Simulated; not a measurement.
# Simulated STM of C6H6 on 1T-SnS2, top site

Wanted: filled- and empty-state images of C6H6 on 1T-SnS2, top site.

Calculated with an electronic-structure code; plane-wave DFT, PBE-D3(BJ), built-in PAW, in the first sound run; inputs show where later runs differ.

## (1) The structure

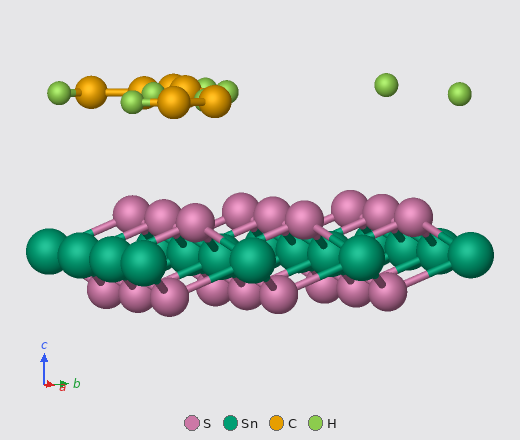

The starting structure, seen from the side, with the c axis up (sulfur pink, tin teal, carbon orange, hydrogen green). Bonds to atoms that aren't drawn are left out. Some periodic images of atoms are drawn too.

The cell holds 39 atoms: 18 S, 9 Sn, 6 C and 6 H. Its edges and angles: a = 11.100 Å, b = 11.100 Å, c = 21.915 Å, α = 90.0°, β = 90.0°, γ = 120.0°. Vacuum lies along c.

## (2) Relaxing the slab

The structure is relaxed first, because levels and dipoles at a surface follow the positions of the outer atoms.

input.yaml reads:

```yaml
crystal:
  lattice:
    - [11.1, 0.0, 0.0]
    - [-5.55, 9.612881982, 0.0]
    - [0.0, 0.0, 21.9151668408]
  atoms:
    - { symbol: S, position: [0.22222222, 0.11111111, 0.387859242] }
    - { symbol: S, position: [0.22222222, 0.44444444, 0.387859242] }
    - { symbol: S, position: [0.22222222, 0.77777778, 0.387859242] }
    - { symbol: S, position: [0.55555556, 0.11111111, 0.387859242] }
    - { symbol: S, position: [0.55555556, 0.44444444, 0.387859242] }
    - { symbol: S, position: [0.55555556, 0.77777778, 0.387859242] }
    - { symbol: S, position: [0.88888889, 0.11111111, 0.387859242] }
    - { symbol: S, position: [0.88888889, 0.44444444, 0.387859242] }
    - { symbol: S, position: [0.88888889, 0.77777778, 0.387859242] }
    - { symbol: Sn, position: [0.0, 0.0, 0.4292727265] }
    - { symbol: Sn, position: [0.0, 0.33333333, 0.4292727265] }
    - { symbol: Sn, position: [0.0, 0.66666667, 0.4292727265] }
    - { symbol: Sn, position: [0.33333333, 0.0, 0.4292727265] }
    - { symbol: Sn, position: [0.33333333, 0.33333333, 0.4292727265] }
    - { symbol: Sn, position: [0.33333333, 0.66666667, 0.4292727265] }
    - { symbol: Sn, position: [0.66666667, 0.0, 0.4292727265] }
    - { symbol: Sn, position: [0.66666667, 0.33333333, 0.4292727265] }
    - { symbol: Sn, position: [0.66666667, 0.66666667, 0.4292727265] }
    - { symbol: S, position: [0.11111111, 0.22222222, 0.4706862109] }
    - { symbol: S, position: [0.11111111, 0.55555556, 0.4706862109] }
    - { symbol: S, position: [0.11111111, 0.88888889, 0.4706862109] }
    - { symbol: S, position: [0.44444444, 0.22222222, 0.4706862109] }
    - { symbol: S, position: [0.44444444, 0.55555556, 0.4706862109] }
    - { symbol: S, position: [0.44444444, 0.88888889, 0.4706862109] }
    - { symbol: S, position: [0.77777778, 0.22222222, 0.4706862109] }
    - { symbol: S, position: [0.77777778, 0.55555556, 0.4706862109] }
    - { symbol: S, position: [0.77777778, 0.88888889, 0.4706862109] }
    - { symbol: C, position: [0.1111111111, 0.3479202402, 0.612140758] }
    - { symbol: C, position: [0.236809107, 0.3479202292, 0.612140758] }
    - { symbol: C, position: [0.236809107, 0.2222222112, 0.612140758] }
    - { symbol: C, position: [0.1111111111, 0.0965242042, 0.612140758] }
    - { symbol: C, position: [0.9854131152, 0.0965242153, 0.612140758] }
    - { symbol: C, position: [0.9854131152, 0.2222222333, 0.612140758] }
    - { symbol: H, position: [0.1111111111, 0.4458582583, 0.612140758] }
    - { symbol: H, position: [0.3347471657, 0.4458582676, 0.612140758] }
    - { symbol: H, position: [0.3347471657, 0.2222222315, 0.612140758] }
    - { symbol: H, position: [0.1111111111, 0.9985861862, 0.612140758] }
    - { symbol: H, position: [0.8874750565, 0.9985861769, 0.612140758] }
    - { symbol: H, position: [0.8874750565, 0.2222222129, 0.612140758] }
kpoints:
  mp_grid: { grid: [3, 3, 1] }
hamiltonian:
  xc: pbe
  dispersion: d3bj
scf:
  occupations: { method: fermi_dirac, width: 0.05 }
  convergence: { dr2_threshold: 1.0e-08 }
efield:
  axis: 3
  dipole_correction: true
  ramp_position: 0.97
  ramp_width: 0.06
relax:
  f_tol: 0.015
  max_steps: 90
  constraints: [{ sites: [0] }]
output:
  write_potential: true
  write_density: true
  volumetric_format: npy
```

The run is started by

```bash
> dft run input.yaml --threads 4 --pin off --max-ram 12288MiB --backend cpu --events-out ev --progress --plain --runs-dir out
```

Numbers of over 12 decimals in the logs are rounded to 6 here.

The program printed:

```text
Warning: crystal.symmetry: narrowed to the stabiliser of the relax constraints — unitary ops 6 → 2; lowered at sites 0, 1, 6 (the operations that carried what is held of a site onto what its image site leaves free; the constrained walk keeps no symmetry that its constraints do not admit)
Engine: dft, aarch64-unknown-linux-gnu
Pseudopotentials: kind: paw
Pseudopotential: S, paw, valence charge 6, recommended cutoff 420 eV (normal), S.paw
Pseudopotential: Sn, paw, valence charge 14, recommended cutoff 420 eV (normal), Sn.paw
Pseudopotential: C, paw, valence charge 4, recommended cutoff 420 eV (normal), C.paw
Pseudopotential: H, paw, valence charge 1, recommended cutoff 420 eV (normal), H.paw
Functional definition: PBE
  parameter kappa = 0.804
  parameter beta = 0.066725
  exchange = pbe_x(kappa = kappa, mu = beta*pi^2/3)
  correlation = pbe_c(beta = beta)
Crystal: 39 atoms, lattice volume = 2338.414 Å³
Basis set: ecut = 420 eV, 45703 PW (Γ), exchange–correlation on 150×150×300 points (8 copies of the dense FFT grid, shifted against one another)
Bands: 171, of which v1, the nominal top of the filled ones, is band 132 counted from 1 (131 counted from 0)
Symmetry: 2 space group operations
k-points: 4 of 9 (time reversal used)
Non-local potential: S, projectors of the file, l = 0: 2, l = 1: 2, l = 2: 2
Non-local potential: Sn, projectors of the file, l = 0: 2, l = 1: 2, l = 2: 2, l = 3: 2
Non-local potential: C, projectors of the file, l = 0: 2, l = 1: 2, l = 2: 1
Non-local potential: H, projectors of the file, l = 0: 2, l = 1: 1
PAW form: soft (Blöchl's): semilocal exchange-correlation on the pseudo side does not see the compensation charge
PAW one-centre angular grid: S, 110 points (default); XC on 64 Gauss nodes
PAW one-centre angular grid: Sn, 590 points (default); XC on 64 Gauss nodes
PAW one-centre angular grid: C, 110 points (default); XC on 64 Gauss nodes
PAW one-centre angular grid: H, 110 points (default); XC on 64 Gauss nodes
Initial density: superposition of atomic densities (neutral atoms: chi_scale 0, normalization atom), corrected by the library's trained network
Initial wavefunctions: pseudopotential atomic-orbital guess
Functional: x = pbe(κ = 0.804, μ = 0.219515), c = pbe(β = 0.066725)
SCF iter   1: F=—  HF=-72041.651257 eV  |F-HF|=—  |Δ(HF+E_count)|=         —  Δρ=2.36e-3  dr2=2.80e-1  ethr=1.77e-3  p=0.239 e·Å  D=1.85e-2 V/Å  ΔV_dip=-0.41 eV  dr2_dipole=1.42e-2  V_vac-E_F(+/−)=4.87/5.28 eV  ⟨swp⟩=9.0  Hψ=3667  notcnv=0  defer=66
efield: sawtooth ramp at fractional position 0.9700 (set: `efield.ramp_position`, or a place that a band, a saddle search or an elastic batch's reference lends), width 0.0600; the density the first Hamiltonian is built on has a dipole p = 0.239 e·Å; the dipole correction subtracts the counter field D = 1.85e-2 V/Å, which shifts the + side's vacuum level by -0.41 eV against the − side's; the planar-averaged density in the ramp window peaks in size at 8.6e-6 e/Å³
preconditioner: auto → Resta (q_TF=auto, 1.897 Å⁻¹)  ε∞=1.6  [insulator: Δε(μ)=1.716 eV  Ē_g=16.215 eV  σ=0.050 eV  W_gap=1.00  n_scr=270 (ndim 8)  ℏωp=12.5 eV  f_vac=0.697  D(μ)=0.00/eV (n_scr^D=0)  ε∞_Penn≈1.6  vacuum switching on, ρ_ref=1.9e-2 e/Å³]
SCF iter   2: F=—  HF=-72041.559844 eV  |F-HF|=—  |Δ(HF+E_count)|=   9.14e-2  Δρ=1.10e-3  dr2=6.11e-2  ethr=1.06e-4  p=0.029 e·Å  D=2.22e-3 V/Å  ΔV_dip=-0.05 eV  dr2_dipole=4.75e-3  V_vac-E_F(+/−)=4.98/5.03 eV  ⟨swp⟩=3.0  Hψ=1118  notcnv=0  defer=126
SCF iter   3: F=—  HF=-72041.554898 eV  |F-HF|=—  |Δ(HF+E_count)|=   4.95e-3  Δρ=6.08e-4  dr2=3.09e-2  ethr=2.31e-5  p=0.131 e·Å  D=1.01e-2 V/Å  ΔV_dip=-0.22 eV  dr2_dipole=5.26e-3  V_vac-E_F(+/−)=4.91/5.13 eV  ⟨swp⟩=3.2  Hψ=1222  notcnv=0  defer=126
SCF iter   4: F=—  HF=-72041.551066 eV  |F-HF|=—  |Δ(HF+E_count)|=   3.83e-3  Δρ=2.78e-4  dr2=2.24e-3  ethr=1.17e-5  p=0.057 e·Å  D=4.40e-3 V/Å  ΔV_dip=-0.10 eV  dr2_dipole=1.06e-4  V_vac-E_F(+/−)=4.97/5.06 eV  ⟨swp⟩=2.0  Hψ=784  notcnv=0  defer=126
SCF iter   5: F=—  HF=-72041.552059 eV  |F-HF|=—  |Δ(HF+E_count)|=   9.93e-4  Δρ=7.19e-5  dr2=1.71e-4  ethr=8.50e-7  p=0.062 e·Å  D=4.82e-3 V/Å  ΔV_dip=-0.11 eV  dr2_dipole=5.19e-9  V_vac-E_F(+/−)=4.96/5.07 eV  ⟨swp⟩=2.0  Hψ=853  notcnv=0  defer=126
SCF iter   6: F=—  HF=-72041.552152 eV  |F-HF|=—  |Δ(HF+E_count)|=   9.31e-5  Δρ=3.17e-5  dr2=5.69e-5  ethr=6.47e-8  p=0.062 e·Å  D=4.78e-3 V/Å  ΔV_dip=-0.10 eV  dr2_dipole=9.15e-7  V_vac-E_F(+/−)=4.96/5.06 eV  ⟨swp⟩=2.0  Hψ=886  notcnv=0  defer=126
SCF iter   7: F=—  HF=-72041.552139 eV  |F-HF|=—  |Δ(HF+E_count)|=   1.29e-5  Δρ=1.15e-5  dr2=3.78e-6  ethr=2.16e-8  p=0.063 e·Å  D=4.86e-3 V/Å  ΔV_dip=-0.11 eV  dr2_dipole=6.98e-9  V_vac-E_F(+/−)=4.96/5.06 eV  ⟨swp⟩=2.0  Hψ=779  notcnv=0  defer=126
SCF iter   8: F=—  HF=-72041.552397 eV  |F-HF|=—  |Δ(HF+E_count)|=   2.58e-4  Δρ=4.02e-6  dr2=2.56e-7  ethr=1.43e-9  p=0.063 e·Å  D=4.88e-3 V/Å  ΔV_dip=-0.11 eV  dr2_dipole=3.12e-10  V_vac-E_F(+/−)=4.96/5.06 eV  ⟨swp⟩=2.0  Hψ=964  notcnv=0  defer=126
SCF iter   9: F=—  HF=-72041.552397 eV  |F-HF|=—  |Δ(HF+E_count)|=   4.48e-7  Δρ=1.12e-6  dr2=2.13e-8  ethr=9.70e-11  p=0.063 e·Å  D=4.89e-3 V/Å  ΔV_dip=-0.11 eV  dr2_dipole=2.00e-11  V_vac-E_F(+/−)=4.96/5.06 eV  ⟨swp⟩=2.0  Hψ=905  notcnv=0  defer=126
SCF iter  10: F=-72041.552397 eV  HF=-72041.552397 eV  |F-HF|=3.00e-9  |Δ(HF+E_count)|=   6.70e-8  Δρ=3.79e-7  dr2=3.93e-9  ethr=3.79e-12  p=0.063 e·Å  D=4.89e-3 V/Å  ΔV_dip=-0.11 eV  dr2_dipole=1.15e-13  V_vac-E_F(+/−)=4.96/5.06 eV  ⟨swp⟩=10.0  Hψ=4499  notcnv=0
SCF 1 converged in 10 iterations: F = -72041.552397 eV  dr2 = 3.93e-9
  greatest PAW one-centre occupation: 0.994 electrons in one spin orbital (limit 2), on the Sn atom at site 12 (counted from 0), in its partial waves of l = 2
relax step   1: F+E_penalty+E_count = -72041.55239732 eV  Δ(F+E_penalty+E_count) = +0.000e0 eV  max|allowed force component| = 6.191e0 eV/Å  Δτ_max = 0.0000 Å  (10 SCF iters, accepted)
Initial density: handed on by an earlier stage of this run
Initial wavefunctions: those handed on with the density
iter 1 solved again at ethr=4.66e-4 eV; its pass at ethr=3.10e-3 eV (dr2=1.23e0 eV) is discarded
SCF iter   1: F=—  HF=-72058.667095 eV  |F-HF|=—  |Δ(HF+E_count)|=         —  Δρ=5.95e-3  dr2=1.23e0  ethr=4.66e-4  p=0.063 e·Å  D=4.89e-3 V/Å  ΔV_dip=-0.11 eV  dr2_dipole=5.74e-4  V_vac-E_F(+/−)=4.93/5.04 eV  ⟨swp⟩=1.8  Hψ=3281  notcnv=0  defer=102
[...]
SCF 15 converged in 8 iterations: F = -72073.448637 eV  dr2 = 4.12e-9
relax step  15: F+E_penalty+E_count = -72073.44863720 eV  Δ(F+E_penalty+E_count) = -1.951e-4 eV  max|allowed force component| = 1.784e-3 eV/Å  Δτ_max = 0.0060 Å  (8 SCF iters, accepted)
NSCF: frozen V_eff on 4 k-points
the band table was solved once a step of the walk had ended and its energy, with any forces and stress, was formed, with the checks that follow a solve (3758 applications of the Hamiltonian). They found nothing against the state; the energy, forces and stress were not computed again (output.eigenvalues in the input reference)
WARN: The output density's exchange-correlation potential varies sharply where the density is thin. Do not read a vacuum level from v_tot or v_xc, or from such a field of the output density. On a cell that repeats whose density bears no net charge and no dipole along the vacuum's axis use v_es (v_loc + v_h of the components); under efield.dipole_correction with no amplitude use v_es + v_field, which holds any externa [...]
SCF converged after 8 iterations
Free energy (F): -72073.448637 eV
Harris-Foulkes:  -72073.448637 eV  (|F-HF|=9.60e-10)
Internal energy: -72073.448636 eV  (E = F + TS)
E sigma→0 (E₀):  -72073.448637 eV
Entropy (-TS):   -0.000001 eV (-0.000 meV/atom)
Fermi energy:    -2.081395 eV
Dipole field:    D = 0.007133 V/Å  (p = 0.092174 e·Å, saw-weighted, corrected)
Work function:   Φ+ = 5.7383 eV   Φ− = 5.8947 eV
Levels:          The Fermi level and band energies are counted from a zero that moves with the ramp; work functions are not
--- Per-component energies (eV) ---
  E_band       = -3498.666677
  E_kinetic    = 4218.504559
  E_local      = -131489.064422  (includes V_loc(G=0)·N_el)
  E_nonlocal   = 416.707435
  E_hartree    = 64804.165668
  E_xc         = -5507.593291
  E_vxc        = -2835.209857  (∫ρ·V_xc dr)
  E_paw        = -48687.993307  (= ΣΔE_a)
  E_vpaw       = -3418.780347  (= ΣTr[D̂ρ^β])
  E_aug_tail   = -0.008111  (compensation charges beyond the density's cutoff)
  E_efield     = 0.000329  (sawtooth field / dipole correction)
  E_vefield    = 0.853098  (∫n·V_field dr)
  E_ewald      = 44178.782003
  E_disp       = -6.949499  (pairwise vdW)
  E_smearing   = -0.000001  (= −TS)
  E_closure    = 0.000000  (closes the sum)
  Σ components = -72073.448637   (vs F -72073.448637, Δ=0.00e0)
--- Forces (eV/Å), atoms counted from 1 ---
  atom   1  S     -0.00794579     0.00458750     0.00131400
  atom   2  S      0.00013557     0.00017819     0.00015307
  atom   3  S      0.00004763    -0.00020307    -0.00007728
  atom   4  S      0.00019968     0.00006029    -0.00007728
  atom   5  S     -0.00003212    -0.00001771    -0.00013881
  atom   6  S      0.00034570    -0.00019959     0.00053683
  atom   7  S     -0.00008653    -0.00020650     0.00015307
  atom   8  S      0.00026048    -0.00015039     0.00013321
  atom   9  S     -0.00000072     0.00003667    -0.00013881
  atom  10  Sn    -0.00043772    -0.00069428     0.00035928
  atom  11  Sn     0.00020639    -0.00011916    -0.00014658
  atom  12  Sn    -0.00036087     0.00004049     0.00049574
  atom  13  Sn     0.00045738    -0.00026407     0.00035446
  atom  14  Sn     0.00038241     0.00072622     0.00035928
  atom  15  Sn     0.00014514    -0.00054203     0.00010950
  atom  16  Sn     0.00054198     0.00014532     0.00010950
  atom  17  Sn    -0.00021550     0.00029227     0.00049574
  atom  18  Sn     0.00035502    -0.00020497     0.00020928
  atom  19  S      0.00005158    -0.00002978     0.00033720
  atom  20  S     -0.00007643    -0.00020196    -0.00035308
  atom  21  S     -0.00005250    -0.00024501    -0.00040711
  atom  22  S      0.00018593     0.00016797    -0.00040711
  atom  23  S      0.00026433     0.00004915    -0.00042574
  atom  24  S      0.00058519    -0.00033786     0.00005885
  atom  25  S      0.00013669     0.00016717    -0.00035308
  atom  26  S      0.00040241    -0.00023233    -0.00030920
  atom  27  S      0.00008960    -0.00025349    -0.00042574
  atom  28  C      0.00104082    -0.00049939    -0.00062318
  atom  29  C     -0.00022059     0.00051864     0.00035406
  atom  30  C      0.00045222    -0.00178360    -0.00026871
  atom  31  C      0.00177075     0.00050016    -0.00026871
  atom  32  C     -0.00055945    -0.00006829     0.00035406
  atom  33  C      0.00095289    -0.00065168    -0.00062318
  atom  34  H      0.00015723    -0.00033205     0.00013724
  atom  35  H      0.00054009     0.00010263    -0.00027270
  atom  36  H     -0.00014386     0.00019241    -0.00024536
  atom  37  H     -0.00023856     0.00002837    -0.00024536
  atom  38  H      0.00018116    -0.00051904    -0.00027270
  atom  39  H      0.00036618     0.00002986     0.00013724
  max |Σ_I F_I| component: 1.16e-4 eV/Å
--- Band table (eV) ---
  k-point 0: bands = [... 128 lower, -3.1361, -3.1361, -2.8576, -2.8575, -0.9499, -0.9496, -0.9492, -0.9420, ... 35 higher]
  k-point 1: bands = [... 128 lower, -3.0645, -3.0408, -2.8612, -2.8429, -1.3670, -0.8085, -0.8009, -0.4264, ... 35 higher]
  k-point 2: bands = [... 128 lower, -3.2462, -3.1954, -2.8549, -2.8431, -1.0124, -1.0049, -0.9962, -0.2913, ... 35 higher]
  k-point 3: bands = [... 128 lower, -3.0643, -3.0406, -2.8608, -2.8433, -1.3671, -0.8083, -0.8012, -0.4259, ... 35 higher]
--- Relaxed structure (15 steps of the walk, 15 accepted, 0 SCFs on fresh bases) ---
  F+E_penalty+E_count = -72073.44863720 eV   max|allowed force component| = 1.784e-3 eV/Å
  atoms:
    - { symbol: S, position: [0.222222, 0.111111, 0.387859242] }
    - { symbol: S, position: [0.222089, 0.446541, 0.387851] }
    - { symbol: S, position: [0.221535, 0.778635, 0.388620] }
    - { symbol: S, position: [0.554698, 0.111798, 0.388620] }
    - { symbol: S, position: [0.555070, 0.445377, 0.388629] }
    - { symbol: S, position: [0.554718, 0.778616, 0.388590] }
    - { symbol: S, position: [0.886792, 0.111244, 0.387851] }
    - { symbol: S, position: [0.887945, 0.445389, 0.388628] }
    - { symbol: S, position: [0.887956, 0.778264, 0.388629] }
    - { symbol: Sn, position: [-0.000463775, 0.00136925, 0.454971] }
    - { symbol: Sn, position: [-0.000517626, 0.333851, 0.454987] }
    - { symbol: Sn, position: [-0.000515734, 0.667599, 0.455894] }
    - { symbol: Sn, position: [0.332530, 0.000802875, 0.455690] }
    - { symbol: Sn, position: [0.331964, 0.333797, 0.454971] }
    - { symbol: Sn, position: [0.332507, 0.667376, 0.455619] }
    - { symbol: Sn, position: [0.665958, 0.0008264, 0.455619] }
    - { symbol: Sn, position: [0.665734, 0.333849, 0.455894] }
    - { symbol: Sn, position: [0.665733, 0.667600, 0.455889] }
    - { symbol: S, position: [0.110313, 0.223020, 0.521209] }
    - { symbol: S, position: [0.110298, 0.556055, 0.522785] }
    - { symbol: S, position: [0.110267, 0.889987, 0.522821] }
    - { symbol: S, position: [0.443347, 0.223066, 0.522821] }
    - { symbol: S, position: [0.443342, 0.556010, 0.522781] }
    - { symbol: S, position: [0.443681, 0.889652, 0.522925] }
    - { symbol: S, position: [0.777278, 0.223035, 0.522785] }
    - { symbol: S, position: [0.776980, 0.556354, 0.523039] }
    - { symbol: S, position: [0.777323, 0.889991, 0.522781] }
    - { symbol: C, position: [0.108684, 0.350508, 0.665066] }
    - { symbol: C, position: [0.234533, 0.350506, 0.665357] }
    - { symbol: C, position: [0.234536, 0.224650, 0.665657] }
    - { symbol: C, position: [0.108683, 0.098798, 0.665657] }
    - { symbol: C, position: [0.982828, 0.098800, 0.665357] }
    - { symbol: C, position: [0.982825, 0.224649, 0.665066] }
    - { symbol: H, position: [0.108695, 0.448705, 0.664338] }
    - { symbol: H, position: [0.332727, 0.448707, 0.664853] }
    - { symbol: H, position: [0.332735, 0.224641, 0.665375] }
    - { symbol: H, position: [0.108692, 1.000598, 0.665375] }
    - { symbol: H, position: [0.884627, 1.000606, 0.664853] }
    - { symbol: H, position: [0.884628, 0.224638, 0.664338] }
```

Elapsed: 20 min, on 4 threads of Arm Neoverse V1, shared host; peak memory 6.8 GiB.

(Continued in part 2 of 3.)

[Logs are printed without paths, hosts, clocks, repeated set-up lines and the standing remarks that a program may print on its own settings, such as how far it seeks lower states.]

[Hosts, paths, dates, database ids (printed as entryN), source tags and the programs' standing remarks are cut or masked in the printed files.]
